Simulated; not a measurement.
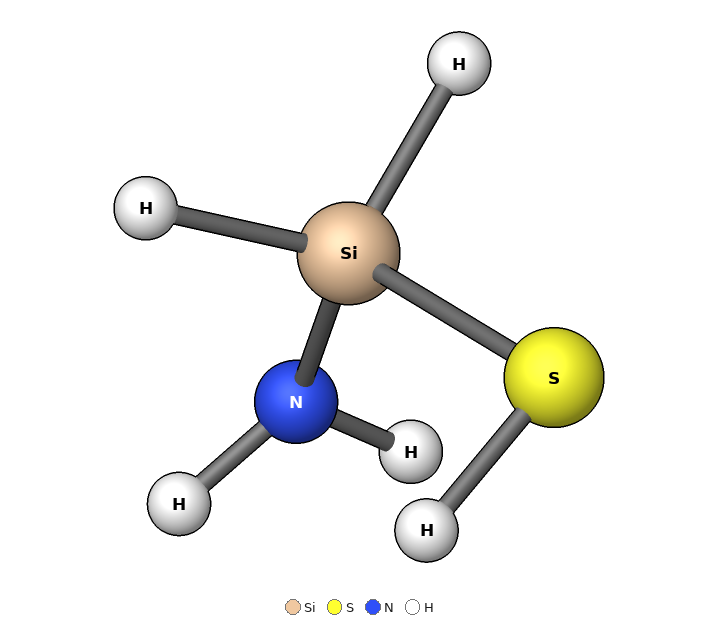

Harmonic vibrations computed with RKS PBE0-D4/def2-TZVP at a stationary point of the same level.

Minimum or transition state?

A minimum: no imaginary frequency, and the lowest mode lies at 139 cm⁻¹.

How many vibrational modes are there, and where do they lie?

18 modes: 139, 239, 259, 404, 484, 499, 672, 801, 861, 900, 912, 929, 1583, 2236, 2247, 2709, 3603, 3698 cm⁻¹.

Time and hardware: the PBE0-D4/def2-TZVP vibrational analysis behind this (8 atoms in its input) needed 88 s on 2 threads of Intel Xeon Platinum 8259CL. The host was shared with other jobs. The program was a development build.
